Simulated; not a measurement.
## Electronic structure of F2H9NO3Si2 in real space

The calculation's input:

```
crystal:
  periodic: [false, false, false]
  atoms:
    - {symbol: Si, position_ang: [-0.086982, 0.637764, 0.992790]}
    - {symbol: O, position_ang: [-0.190884, 0.072284, -0.771392]}
    - {symbol: Si, position_ang: [-1.063205, 0.760933, -2.001701]}
    - {symbol: F, position_ang: [-0.366267, 2.128711, 0.454240]}
    - {symbol: F, position_ang: [0.093166, 1.124644, 2.561078]}
    - {symbol: O, position_ang: [-1.305761, -0.430359, 1.318954]}
    - {symbol: H, position_ang: [1.321384, -1.321768, 0.355432]}
    - {symbol: N, position_ang: [1.575396, -0.060593, 0.949772]}
    - {symbol: H, position_ang: [0.221508, -1.095063, -0.751217]}
    - {symbol: O, position_ang: [0.849688, -2.020266, -0.393468]}
    - {symbol: H, position_ang: [-1.180119, -0.278514, -3.057664]}
    - {symbol: H, position_ang: [-0.345723, 1.936270, -2.551323]}
    - {symbol: H, position_ang: [-2.413104, 1.157873, -1.538355]}
    - {symbol: H, position_ang: [-1.566132, -0.382890, 2.241925]}
    - {symbol: H, position_ang: [2.032276, -0.005691, 1.851292]}
    - {symbol: H, position_ang: [2.172914, 0.388957, 0.264154]}
    - {symbol: H, position_ang: [0.251646, -2.612190, 0.075383]}
basis:
  gaussian: {orbitals: def2-TZVPP}
hamiltonian: {xc: pbe0, dispersion: d4}
output: {orbitals: {seedname: orbitals}}
```

Command:

```sh
dft run in.yaml --threads 2 --pin off --events-out ev --progress --plain --max-ram 31744MiB --backend cuda --devices 0, --max-vram 18GiB
```

A transition-state structure; geometry: PBE0-D4/def2-TZVP.

The calculation used an electronic-structure code, RKS PBE0-D4/def2-TZVPP.

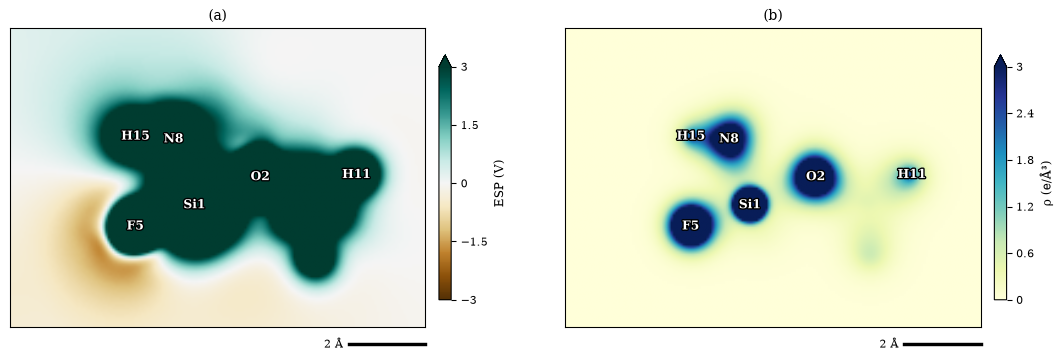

Figure 1. (a) electrostatic potential; (b) electron density on the plane of atoms O2, Si1 and N8.

Describe what can be read from this map.

Answer.
- The section cuts through Si, O, F, N and H sites.
- Si–N (1.80 Å): ρ at the midpoint is about 1 e/Å³.
- Si–F (1.65 Å): ρ at the midpoint is about 1 e/Å³.
- Si–O (1.86 Å): ρ at the midpoint is about 0.75 e/Å³.
- In this plane, outside the dense part of the molecule, the potential is most negative (−1.7 V) near F5.

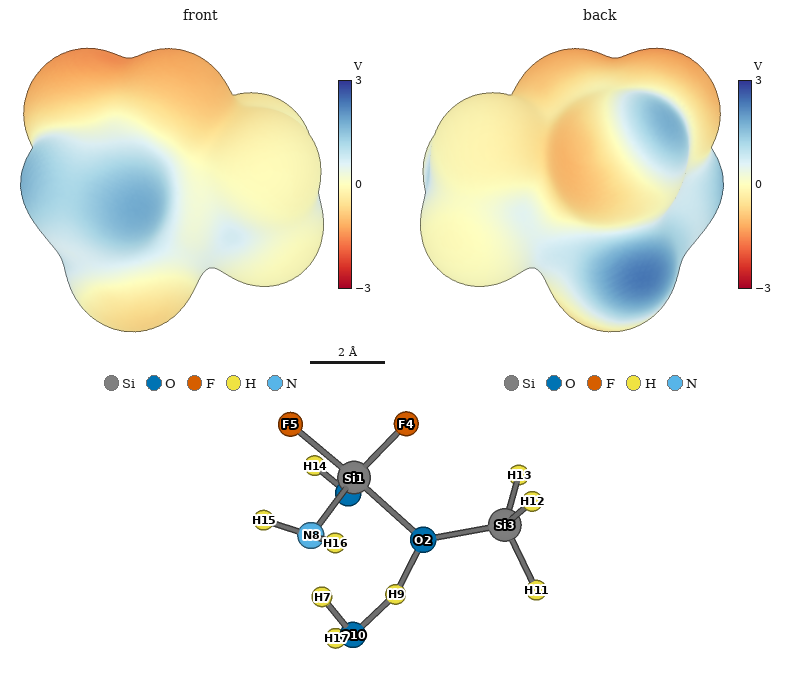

Figure 2. The electrostatic potential painted on the density surface at 0.001 e/bohr³, seen from the front and from behind; the colour scale runs from red (negative) to blue (positive). The bare structure is drawn below in the same view.

Which sites attract a positive test charge, and which a negative one?

Answer. A positive charge is drawn to the negative regions and a negative charge to the positive ones. The most negative region (about −1.4 V, or −32 kcal/mol for a unit charge) lies over F4 and F5, the most positive (about +2.3 V, or +53 kcal/mol for a unit charge) over H17.

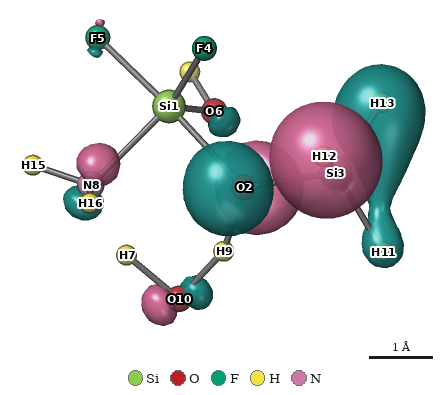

Figure 3. The HOMO at ±0.15 Å⁻³ᐟ² (teal and pink are the two phases), seen at a tilt.

What is the character of this orbital?

Answer. By Hirshfeld shares it lies mainly on O2 (about 30 %), Si3 (about 25 %), H12 (about 20 %) and H13 (about 10 %). Its energy is −8.85 eV.

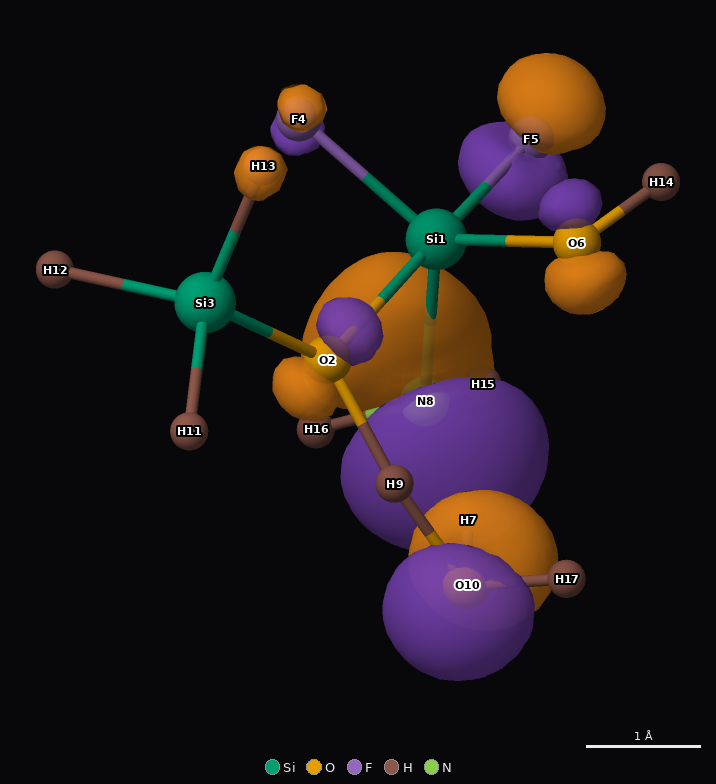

Figure 4. The HOMO−1 at ±0.15 Å⁻³ᐟ² (orange and purple are the two phases), seen at an oblique angle.

Where does this orbital lie, and at what energy?

Answer. By Hirshfeld shares it lies mainly on N8 (about 45 %), O10 (about 20 %) and F5 (about 10 %); largely a combination of lone pairs on N8, O10 and F5. Its energy is −8.95 eV.

Time and hardware: a run of the PBE0-D4/def2-TZVPP calculation behind this (17 atoms in its input) took 10 s (wall time) on one NVIDIA H100 GPU, with 2 threads of AMD EPYC 7R13. The host and GPU were shared, and the program was a development build.
